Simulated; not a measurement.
# Al2CrN3: one candidate of a structure search

Aim: relax a trial structure of Al2CrN3 and see where it ends.

Method: DFT PBE, scalar-relativistic, plane waves, PAW.

### Step 1. Starting point

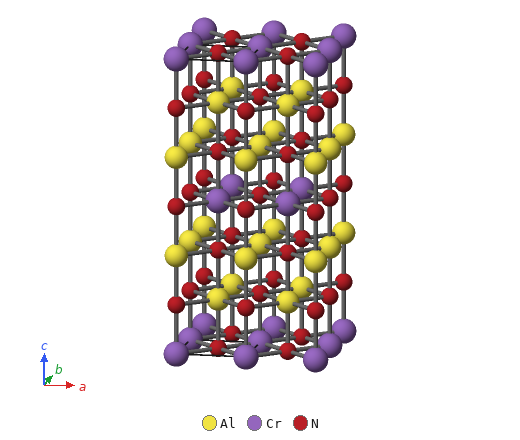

Start, viewed slightly off an axis; aluminium yellow, chromium purple, nitrogen red. 2×2×1 cells are drawn. Atoms on the faces are drawn again on the opposite ones. The cell drawn here is the conventional one.

As a file:

```cif
data_structure
_symmetry_space_group_name_H-M 'I4/mmm'
_symmetry_Int_Tables_number 139
_cell_length_a 3.2640
_cell_length_b 3.2640
_cell_length_c 13.8479
_cell_angle_alpha 90.000
_cell_angle_beta 90.000
_cell_angle_gamma 90.000
_cell_volume 147.53
loop_
_atom_site_label
_atom_site_type_symbol
_atom_site_symmetry_multiplicity
_atom_site_Wyckoff_symbol
_atom_site_fract_x
_atom_site_fract_y
_atom_site_fract_z
_atom_site_occupancy
Al1 Al 4 e 0.50000 0.50000 0.16667 1
Cr1 Cr 2 a 0.00000 0.00000 0.00000 1
N1 N 4 e 0.00000 0.00000 0.16667 1
N2 N 2 b 0.50000 0.50000 0.00000 1
```

The start is an ordering of an alloy on its end members' structure types: elements ordered on the sites of the AlN type, Cr/Al on Al (I4/mmm, No. 139).

### Step 2. Probe: one point on a coarse mesh

File input.yaml:

```yaml
crystal:
  lattice:
    - [-1.63199017, 1.63199017, 6.9239479]
    - [1.63199017, -1.63199017, 6.9239479]
    - [1.63199017, 1.63199017, -6.9239479]
  atoms:
    - { symbol: Al, position: [0.66666667, 0.66666667, 0.0] }
    - { symbol: Al, position: [0.33333333, 0.33333333, 0.0] }
    - { symbol: Cr, position: [0.0, 0.0, 0.0], spin: 3.0 }
    - { symbol: "N", position: [0.16666667, 0.16666667, 0.0] }
    - { symbol: "N", position: [0.83333333, 0.83333333, 0.0] }
    - { symbol: "N", position: [0.5, 0.5, 0.0] }
basis:
  ecutwfc: 420
kpoints:
  mp_grid: { grid: [8, 8, 8] }
hamiltonian:
  xc: pbe
scf:
  occupations: { method: gaussian, width: 0.1 }
  lower_state_search: "off"
output:
  forces: true
  stress: true
  eigenvalues: true
  populations: true
magnetization:
  spin_polarized: true
```

Run with:

```sh
> dft run input.yaml --threads 1 --pin off --max-ram 2560MiB --backend cpu --events-out ev --progress --plain --runs-dir out
```

Standard output, cut to the lines that bear on the results:

```text
Warning: RAYON_NUM_THREADS=1 ignored (pool sized by the plan → 1); use --threads N
[...]
Pseudopotentials: kind: paw
Pseudopotential: Al, paw, valence charge 3, recommended cutoff 420 eV (normal), Al.paw
Pseudopotential: Cr, paw, valence charge 14, recommended cutoff 420 eV (normal), Cr.paw
Pseudopotential: N, paw, valence charge 5, recommended cutoff 420 eV (normal), N.paw
Functional definition: PBE
[...]
Crystal: 6 atoms, lattice volume = 73.765 Å³
Basis set: ecut = 420 eV, 1491 PW (Γ), FFT grids on a1+a3, a2+a3, a3, exchange–correlation on 48×48×100 points (8 copies of the dense FFT grid, shifted against one another)
Bands: 25, of which v1, the nominal top of the filled ones, is band 18 counted from 1 (17 counted from 0)
[...]
  atom   3  Cr     0.00000000     0.00000000     0.00000000
  atom   4  N     -0.00000000     0.00000000     0.22766836
  atom   5  N      0.00000000     0.00000000    -0.22766836
  atom   6  N     -0.00000000     0.00000000     0.00000000
[...]
--- Stress (GPa, compression-positive) ---
      -41.572273       0.000000       0.000000
        0.000000     -41.572273       0.000000
        0.000000      -0.000000     -41.540370
  P = ⅓ Tr σ = -41.5616 GPa (-415.616 kbar)
--- Band table (eV; the first three rows and the last of 118) ---
[... band rows left out ...]
[...]
--- Löwdin populations: 6 sites ---
  site symbol       q [e]    m [muB]
     0     Al      2.1200     0.0236
     1     Al      2.1200     0.0236
     2     Cr     12.9015     3.1075
     3      N      5.8767    -0.0254
     4      N      5.8767    -0.0254
     5      N      5.8719    -0.1276
  spilling = 0.006663 (of n_electrons = 35.000000)
```

Wall time 47 s (1 thread of Intel Xeon at 2.50GHz (Skylake/Cascade Lake), shared host); peak memory 0.47 GiB.

Per atom:

| atom | moment in the atom's sphere (μB) | Löwdin electrons |
| --- | --- | --- |
| Al1 | 0.01 | 2.12 |
| Al2 | 0.01 | 2.12 |
| Cr3 | 2.74 | 12.90 |
| N4 | -0.02 | 5.88 |
| N5 | -0.02 | 5.88 |
| N6 | -0.11 | 5.87 |

The Löwdin counts miss 0.23 of the 35 electrons, which the atomic orbitals do not span, so they are no charges.

Read-out: pressure -41.6 GPa, largest force 0.23 eV/Å, gap on this mesh none (metal). A cheap, loose relaxation comes first.

### Step 3. Rough relaxation on the coarse mesh

Edit input.yaml of step 2 so:

```diff
@@ -28 +28,6 @@
   spin_polarized: true
+relax:
+  adjacent_minimum: "off"
+  f_tol: 0.04
+  max_steps: 70
+  cell: { stress_tol: 0.4 }
```

Run with:

```sh
> dft run input.yaml --threads 1 --pin off --max-ram 2560MiB --backend cpu --events-out ev --progress --plain --runs-dir out
```

Standard output:

```text
Warning: RAYON_NUM_THREADS=1 ignored (pool sized by the plan → 1); use --threads N
basis.fft_grid_basis auto: the FFT boxes are laid along the combinations [[1, 0, 1], [0, 1, 1], [0, 0, 1]] of the cell's own vectors, 3.264, 3.264 and 7.298 Å long. The dense box has 24×24×50 points. Along the cell's own vectors, as sized, it would have 50×50×50, 4.34 times as many. Of the 16 symmetry operations that the crystal satisfies within crystal.symmetry.tolerance (time reversal apart; of a slab, those that keep its plane) the dense box along the cell's own vectors carries 16, and the one as laid loses 12 of those. basis.fft_grid_basis: typed keeps the cell's own vectors: state it where this run's energies or levels are differenced outside the engine with another run's, or held beside a run that keeps those vectors.
Engine: dft, x86_64-unknown-linux-gnu
[... 5 set-up lines as earlier in the session ...]
  parameter kappa = 0.804
  parameter beta = 0.06672455060314922
  exchange = pbe_x(kappa = kappa, mu = beta*pi^2/3)
  correlation = pbe_c(beta = beta)
Crystal: 6 atoms, lattice volume = 73.765 Å³
Basis set: ecut = 420 eV, 1491 PW (Γ), FFT grids on a1+a3, a2+a3, a3, exchange–correlation on 48×48×100 points (8 copies of the dense FFT grid, shifted against one another)
Bands: 25, of which v1, the nominal top of the filled ones, is band 18 counted from 1 (17 counted from 0)
Symmetry: 16 space group operations
Space group: I4/mmm (ITA 139), of the structure as read, at distance tolerance 4.2e-5 Å
Magnetic group: BNS 139.531 (UNI 1191), of the structure as read, at distance tolerance 4.2e-5 Å
k-points: 59 of 512
Non-local potential: Al, projectors of the file, l = 0: 2, l = 1: 2, l = 2: 1
Non-local potential: Cr, projectors of the file, l = 0: 3, l = 1: 2, l = 2: 3, l = 3: 1
Non-local potential: N, projectors of the file, l = 0: 2, l = 1: 2, l = 2: 1
PAW form: soft (Blöchl's): semilocal exchange-correlation on the pseudo side does not see the compensation charge
PAW one-centre angular grid: Al, 110 points (default); XC on 64 Gauss nodes
PAW one-centre angular grid: Cr, 590 points (default); XC on 64 Gauss nodes
PAW one-centre angular grid: N, 110 points (default); XC on 64 Gauss nodes
Initial density: superposition of atomic densities (chi_scale 0.1, normalization cell, long waves kept (reshape's long-wave potential 0.43 eV rms))
Starting moments: Σ|m| = 3 μB on 1 of 6 sites
Initial wavefunctions: pseudopotential atomic-orbital guess
Functional: x = pbe(κ = 0.804, μ = 0.2195149727645171), c = pbe(β = 0.06672455060314922)
SCF iter   1: F=—  HF=-5607.380203 eV  |F-HF|=—  |Δ(HF+E_count)|=         —  Δρ=4.58e-2 (↑4.09e-2 ↓4.58e-2)  dr2=6.31e0  dr2_m=3.97e-1  M=2.998 μB ∫|m|=3.302 μB  β_m=0.30  ethr=3.10e-3  ⟨swp⟩=5.7  Hψ=12055  notcnv=0
preconditioner: auto → Kerker (q_TF=auto, 2.410 Å⁻¹)  [metal: Δε(μ)=0.019 eV  Ē_g=9.114 eV  σ=0.100 eV  W_gap=0.11  n_scr=20 (ndim 8)  ℏωp=22.5 eV  f_vac=0.000  D(μ)=2.38/eV (n_scr^D=20)]
spin=Collinear: Kerker preconditioning applied to the charge; magnetization (m = ρ↑ − ρ↓) channel mixes plain (no charge-response kernel on spin).
SCF iter   2: F=—  HF=-5606.745624 eV  |F-HF|=—  |Δ(HF+E_count)|=   6.35e-1  Δρ=3.44e-2 (↑3.44e-2 ↓2.50e-2)  dr2=2.75e0  dr2_m=3.04e-1  M=2.998 μB ∫|m|=3.413 μB  β_m=0.30  ethr=3.10e-3  ⟨swp⟩=2.3  Hψ=5603  notcnv=0  defer=213
Mixer restart at iter 2: flushing history
spin-set hold released at iteration 2 (the charge has settled, or the pull on large starting moments outlasts its swing): the magnetisation degrees of freedom join the quasi-Newton model from the next iteration; the mixer history was flushed
SCF iter   3: F=—  HF=-5606.586969 eV  |F-HF|=—  |Δ(HF+E_count)|=   1.59e-1  Δρ=2.30e-2 (↑2.30e-2 ↓2.00e-2)  dr2=1.58e0  dr2_m=1.38e-1  M=3.000 μB ∫|m|=3.399 μB  β_m=0.65  ethr=3.10e-3  ⟨swp⟩=2.0  Hψ=3393  notcnv=0  defer=212
SCF iter   4: F=—  HF=-5606.453630 eV  |F-HF|=—  |Δ(HF+E_count)|=   1.33e-1  Δρ=1.71e-2 (↑1.71e-2 ↓8.86e-3)  dr2=7.46e-1  dr2_m=1.62e-2  M=3.000 μB ∫|m|=3.464 μB  β_m=0.55  ethr=3.10e-3  ⟨swp⟩=2.1  Hψ=4736  notcnv=0  defer=214
SCF iter   5: F=—  HF=-5606.368210 eV  |F-HF|=—  |Δ(HF+E_count)|=   8.54e-2  Δρ=5.27e-3 (↑5.27e-3 ↓2.95e-3)  dr2=9.60e-2  dr2_m=2.10e-3  M=3.000 μB ∫|m|=3.401 μB  β_m=0.60  ethr=2.13e-3  ⟨swp⟩=2.1  Hψ=4559  notcnv=0  defer=213
SCF iter   6: F=—  HF=-5606.346558 eV  |F-HF|=—  |Δ(HF+E_count)|=   2.17e-2  Δρ=1.84e-3 (↑1.84e-3 ↓1.66e-3)  dr2=2.01e-2  dr2_m=6.51e-4  M=3.000 μB ∫|m|=3.407 μB  β_m=0.80  ethr=2.74e-4  ⟨swp⟩=2.6  Hψ=4365  notcnv=0  defer=213
SCF iter   7: F=—  HF=-5606.343492 eV  |F-HF|=—  |Δ(HF+E_count)|=   3.07e-3  Δρ=1.31e-3 (↑1.31e-3 ↓1.16e-3)  dr2=1.01e-2  dr2_m=3.67e-5  M=3.000 μB ∫|m|=3.403 μB  β_m=0.68  ethr=5.74e-5  ⟨swp⟩=2.2  Hψ=4017  notcnv=0  defer=213
SCF iter   8: F=—  HF=-5606.342093 eV  |F-HF|=—  |Δ(HF+E_count)|=   1.40e-3  Δρ=7.32e-4 (↑7.32e-4 ↓3.32e-4)  dr2=1.40e-3  dr2_m=5.08e-5  M=3.000 μB ∫|m|=3.401 μB  β_m=0.84  ethr=2.89e-5  ⟨swp⟩=2.2  Hψ=3238  notcnv=0  defer=214
SCF iter   9: F=—  HF=-5606.341952 eV  |F-HF|=—  |Δ(HF+E_count)|=   1.41e-4  Δρ=2.27e-4 (↑2.27e-4 ↓1.80e-4)  dr2=1.39e-4  dr2_m=8.44e-7  M=3.000 μB ∫|m|=3.399 μB  β_m=0.92  ethr=4.01e-6  ⟨swp⟩=2.1  Hψ=4040  notcnv=0  defer=213
SCF iter  10: F=—  HF=-5606.341934 eV  |F-HF|=—  |Δ(HF+E_count)|=   1.80e-5  Δρ=8.13e-5 (↑8.13e-5 ↓5.16e-5)  dr2=1.44e-5  dr2_m=2.07e-7  M=3.000 μB ∫|m|=3.400 μB  β_m=0.92  ethr=3.98e-7  ⟨swp⟩=1.0  Hψ=2826  notcnv=0  defer=213
SCF iter  11: F=—  HF=-5606.342210 eV  |F-HF|=—  |Δ(HF+E_count)|=   2.76e-4  Δρ=1.22e-5 (↑1.22e-5 ↓9.03e-6)  dr2=2.26e-7  dr2_m=1.79e-8  M=3.000 μB ∫|m|=3.400 μB  β_m=0.96  ethr=4.12e-8  ⟨swp⟩=2.1  Hψ=4220  notcnv=0  defer=214
SCF iter  12: F=—  HF=-5606.342210 eV  |F-HF|=—  |Δ(HF+E_count)|=   4.28e-8  Δρ=8.30e-6 (↑8.30e-6 ↓4.92e-6)  dr2=1.53e-7  dr2_m=2.59e-9  M=3.000 μB ∫|m|=3.400 μB  β_m=0.90  ethr=2.86e-10  ⟨swp⟩=9.3  Hψ=11599  notcnv=0
iter 13 did not close the SCF: its close was put off until two iterations running show no level that it waits for move by more than its bar (scf_convergence_deferred on its scf_iter line)
SCF iter  13: F=-5606.342210 eV  HF=-5606.342210 eV  |F-HF|=9.13e-9  |Δ(HF+E_count)|=   1.79e-8  Δρ=1.86e-6 (↑1.75e-6 ↓1.86e-6)  dr2=1.13e-8  dr2_m=8.50e-11  M=3.000 μB ∫|m|=3.400 μB  β_m=0.86  ethr=2.86e-10  ⟨swp⟩=2.0  Hψ=8644  notcnv=0
SCF iter  14: F=-5606.342210 eV  HF=-5606.342210 eV  |F-HF|=3.64e-12  |Δ(HF+E_count)|=   1.17e-9  Δρ=3.06e-7 (↑2.40e-7 ↓3.06e-7)  dr2=1.74e-10  dr2_m=1.35e-11  M=3.000 μB ∫|m|=3.400 μB  ethr=3.24e-11  ⟨swp⟩=1.2  Hψ=6914  notcnv=0
SCF 1 converged in 14 iterations: F = -5606.342210 eV  dr2 = 1.74e-10
relax step   1: F+E_penalty+E_count = -5606.34220981 eV  Δ(F+E_penalty+E_count) = +0.000e0 eV  max|allowed force component| = 2.277e-1 eV/Å  Δτ_max = 0.0000 Å  P = -41.561 GPa  Ω = 73.765 Å³  (14 SCF iters, dr2 threshold 1.00e-7 eV, accepted)
[... from here on, the SCF cycles and remarks between the steps are left out ...]
relax step   2: F+E_penalty+E_count = -5608.79621034 eV  Δ(F+E_penalty+E_count) = -2.454e0 eV  max|allowed force component| = 1.736e-1 eV/Å  Δτ_max = 0.0101 Å  P = -32.155 GPa  Ω = 63.496 Å³  energy of the carried Pulay correction = +2.611e-2 eV  (10 SCF iters, dr2 threshold 6.00e-7 eV, accepted)
relax step   3: F+E_penalty+E_count = -5610.10338388 eV  Δ(F+E_penalty+E_count) = -1.307e0 eV  max|allowed force component| = 1.100e-1 eV/Å  Δτ_max = 0.0112 Å  P = -8.256 GPa  Ω = 54.232 Å³  energy of the carried Pulay correction = +5.329e-2 eV  (11 SCF iters, dr2 threshold 6.00e-7 eV, accepted)
relax step   4: F+E_penalty+E_count = -5610.16536028 eV  Δ(F+E_penalty+E_count) = -6.198e-2 eV  max|allowed force component| = 1.625e-1 eV/Å  Δτ_max = 0.0132 Å  P = +0.842 GPa  Ω = 52.006 Å³  energy of the carried Pulay correction = +6.041e-2 eV  (9 SCF iters, dr2 threshold 6.00e-7 eV, accepted)
relax step   5: F+E_penalty+E_count = -5610.16619091 eV  Δ(F+E_penalty+E_count) = -8.306e-4 eV  max|allowed force component| = 3.572e-2 eV/Å  Δτ_max = 0.0074 Å  P = -0.066 GPa  Ω = 52.197 Å³  energy of the carried Pulay correction = +5.979e-2 eV  (6 SCF iters, dr2 threshold 6.00e-7 eV, accepted)
relax step   6: F+E_penalty+E_count = -5610.14957914 eV  Δ(F+E_penalty+E_count) = +1.661e-2 eV  max|allowed force component| = 3.547e-2 eV/Å  Δτ_max = 0.0000 Å  P = -0.560 GPa  Ω = 52.197 Å³  stress off target by 6.58e-1 GPa  SCF on the basis re-selected at this cell (its energy is not comparable with the rows above)  (6 SCF iters)
relax step   7: F+E_penalty+E_count = -5610.15032581 eV  Δ(F+E_penalty+E_count) = -7.467e-4 eV  max|allowed force component| = 6.146e-3 eV/Å  Δτ_max = 0.0023 Å  P = +0.076 GPa  Ω = 52.068 Å³  energy of the carried Pulay correction = +4.532e-4 eV  (5 SCF iters, dr2 threshold 6.00e-7 eV, accepted)
relax step   8: F+E_penalty+E_count = -5610.14987146 eV  Δ(F+E_penalty+E_count) = +4.543e-4 eV  max|allowed force component| = 6.569e-3 eV/Å  Δτ_max = 0.0000 Å  P = +0.065 GPa  Ω = 52.068 Å³  stress off target by 9.21e-2 GPa  SCF on the basis re-selected at this cell (its energy is not comparable with the rows above)  (5 SCF iters)
basis re-selected at this cell: Δ(F+E_penalty+E_count) = +4.543e-4 eV, ΔP = -0.012 GPa vs the last step (what re-selecting the basis moved, of the pressure what is left beyond the Pulay correction that the steps carried, after the strain that the cell walked since its last selection, with what the two solves' SCF thresholds leave and, on support functions, any second-order correction that the steps lacked; it is no measure of the basis error at this ecutwfc). This SCF's stress stands 9.21e-2 GPa from its target on what of the cell is left free (relax.cell.stress_tol is 4.00e-1 GPa) and its largest allowed force component is 6.57e-3 eV/Å (relax.f_tol is 4.00e-2 eV/Å): within both
SCF converged after 5 iterations
Magnetization: 2.8440 μB (18.9220 up, 16.0780 down)
Absolute magnetization: 2.9267 μB (∫|ρ↑−ρ↓|, with the PAW one-centre terms)
Spin contamination: 0.0209 ħ² per cell (⟨S²⟩ above its minimum at these occupations)
Per-site moments (μB) at R_I (Å): [(0.006640225758321224, 0.8392203339302683), (0.006640225758320986, 0.8392203339302672), (2.2604154569603785, 0.8475684014913853), (0.020306053142283485, 0.8392203339302672), (0.020306053142283703, 0.8392203339302683), (0.03600525699098785, 0.8466195825554381)]
Free energy (F): -5610.149871 eV
Harris-Foulkes:  -5610.149871 eV  (|F-HF|=1.82e-9)
Internal energy: -5610.142653 eV  (E = F + TS)
E sigma→0 (E₀):  -5610.146262 eV
Entropy (-TS):   -0.007218 eV (-1.203 meV/atom)
Fermi energy:    13.703135 eV
--- Per-component energies (eV) ---
  E_band       = -104.854465
  E_kinetic    = 796.006373
  E_local      = -2599.813461  (includes V_loc(G=0)·N_el)
  E_nonlocal   = 234.772877
  E_hartree    = 1121.067322
  E_xc         = -404.988399
  E_vxc        = -472.913433  (∫ρ·V_xc dr)
  E_paw        = -2512.832868  (= ΣΔE_a)
  E_vpaw       = -305.039334  (= ΣTr[D̂ρ^β])
  E_aug_tail   = 0.000578  (compensation charges beyond the density's cutoff)
  E_ewald      = -2244.355075
  E_smearing   = -0.007218  (= −TS)
  E_closure    = 0.000000  (closes the sum)
  Σ components = -5610.149871   (vs F -5610.149871, Δ=0.00e0)
--- Forces (eV/Å), atoms counted from 1 ---
  atom   1  Al     0.00000000    -0.00000000     0.00242073
  atom   2  Al    -0.00000000     0.00000000    -0.00242073
  atom   3  Cr     0.00000000    -0.00000000     0.00000000
  atom   4  N      0.00000000    -0.00000000     0.00656889
  atom   5  N     -0.00000000    -0.00000000    -0.00656889
  atom   6  N     -0.00000000     0.00000000    -0.00000000
  max |Σ_I F_I| component: 1.32e-17 eV/Å
--- Stress (GPa, compression-positive) ---
        0.050814      -0.000000       0.000000
       -0.000000       0.050814       0.000000
        0.000000      -0.000000       0.092055
  P = ⅓ Tr σ = 0.0646 GPa (0.646 kbar)
--- Band table (eV; the first three rows and the last of 118) ---
  k-point 0 ↑: bands = ["-59.2743", "-30.6929", "-30.5651", "-30.5651", "-4.4366", "-2.1693", "-1.8750", "6.6590", "7.3315", "9.8113", "9.8113", "10.3922", "10.8246", "10.8246", "12.4077", "12.4369", "12.4369", "12.8627", "12.8627", "13.2090", "14.9781", "17.5254", "18.6965", "18.7202", "21.7897"]
  k-point 1 ↑: bands = ["-59.2704", "-30.6886", "-30.5859", "-30.5837", "-4.0355", "-1.8897", "-1.6337", "6.6638", "6.7366", "8.9221", "9.2113", "9.4648", "10.3015", "10.7813", "11.2873", "11.5885", "12.6123", "12.7523", "13.3738", "14.2571", "15.8223", "18.8537", "19.8445", "20.2554", "22.6564"]
  k-point 2 ↑: bands = ["-59.2610", "-30.6783", "-30.6330", "-30.6287", "-2.9550", "-1.3768", "-1.0794", "5.9737", "6.7810", "7.3767", "7.9113", "8.1329", "9.4875", "10.2721", "10.6410", "11.2578", "12.1214", "13.3446", "13.6127", "14.6520", "16.7407", "19.6279", "20.9958", "22.1008", "22.1033"]
[... 1 line left out ...]
--- Relaxed structure (6 steps of the walk, 6 accepted, 2 SCFs on fresh bases) ---
  F+E_penalty+E_count = -5610.14987146 eV   max|allowed force component| = 6.569e-3 eV/Å   (the final SCF, on the basis selected at the relaxed cell)
  cell:  # Å, volume = 52.0676 Å³
    - [-1.4529002768824266, 1.4529002768824264, 6.166465649700881]
    - [1.4529002768824266, -1.4529002768824264, 6.166465649700881]
    - [1.4529002768824266, 1.4529002768824264, -6.166465649700881]
  atoms:
    - { symbol: Al, position: [0.6664171363157485, 0.6664171363157485, 1.1591750224349299e-35] }
    - { symbol: Al, position: [0.33358286368425144, 0.33358286368425144, 1.1534127605172749e-35] }
    - { symbol: Cr, position: [-2.087830407631071e-20, -2.08783040763107e-20, 4.158432350574355e-36] }
    - { symbol: N, position: [0.16862017254371656, 0.16862017254371656, -4.4849605259081385e-36] }
    - { symbol: N, position: [0.8313798274562836, 0.8313798274562836, -9.440505775091433e-36] }
    - { symbol: N, position: [0.5, 0.5, -1.3358843879096831e-35] }
--- Löwdin populations: 6 sites ---
  site symbol       q [e]    m [muB]
     0     Al      1.9823     0.0205
     1     Al      1.9823     0.0205
     2     Cr     13.0050     2.6828
     3      N      5.9699     0.0266
     4      N      5.9699     0.0266
     5      N      5.8506     0.0499
  spilling = 0.006857 (of n_electrons = 35.000000)
```

It took 4.3 min on 1 thread of Intel Xeon at 2.50GHz (Skylake/Cascade Lake), shared host; peak memory 0.5 GiB.

Relaxation path:

| step | energy from step 1 (eV/cell) | largest force component (eV/Å) | pressure (GPa) | volume (Å³) |
| --- | --- | --- | --- | --- |
| 1 | 0.0000 | 0.2277 | -41.56 | 73.76 |
| 2 | -2.4540 | 0.1736 | -32.16 | 63.50 |
| 3 | -3.7612 | 0.1100 | -8.26 | 54.23 |
| 4 | -3.8232 | 0.1625 | 0.84 | 52.01 |
| 5 | -3.8240 | 0.0357 | -0.07 | 52.20 |
| 6 | -3.8074 | 0.0355 | -0.56 | 52.20 |
| 7 | -3.8081 | 0.0061 | 0.08 | 52.07 |
| 8 | -3.8077 | 0.0066 | 0.06 | 52.07 |

Step 1 is the start. Steps 6, 8 each repeat the geometry before them on a plane-wave basis chosen anew, so the energy can jump there without any move.

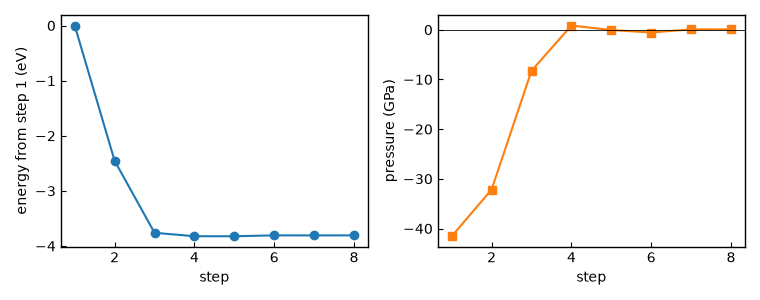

Energy and pressure along the relaxation.

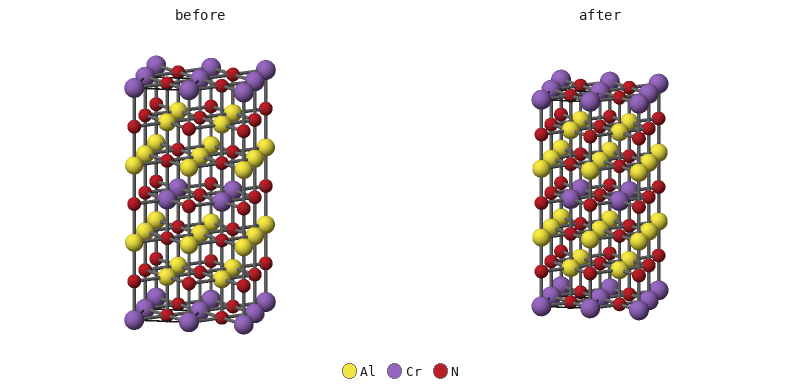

Before and after, at one scale.

Lengths and angles in the start's conventional setting:

|  | before | after | change |
| --- | --- | --- | --- |
| a (Å) | 3.264 | 2.906 | -11.0 % |
| b (Å) | 3.264 | 2.906 | -11.0 % |
| c (Å) | 13.848 | 12.333 | -10.9 % |
| volume (Å³/atom) | 12.29 | 8.68 | -29.4 % |
| shortest distance (Å) | 2.308 | 2.034 | -11.9 % |
| space group (0.01 Å) | I4/mmm | I4/mmm | same |

Forces and stress were held to the start's 16 operations: a distortion of lower symmetry was not tested.

Site by site:

| atom | moment in the atom's sphere (μB) | Löwdin electrons |
| --- | --- | --- |
| Al1 | 0.01 | 1.98 |
| Al2 | 0.01 | 1.98 |
| Cr3 | 2.26 | 13.00 |
| N4 | 0.02 | 5.97 |
| N5 | 0.02 | 5.97 |
| N6 | 0.04 | 5.85 |

The Löwdin counts miss 0.24 of the 35 electrons, which the atomic orbitals do not span, so they are no charges.

[end of part 1 of 3]
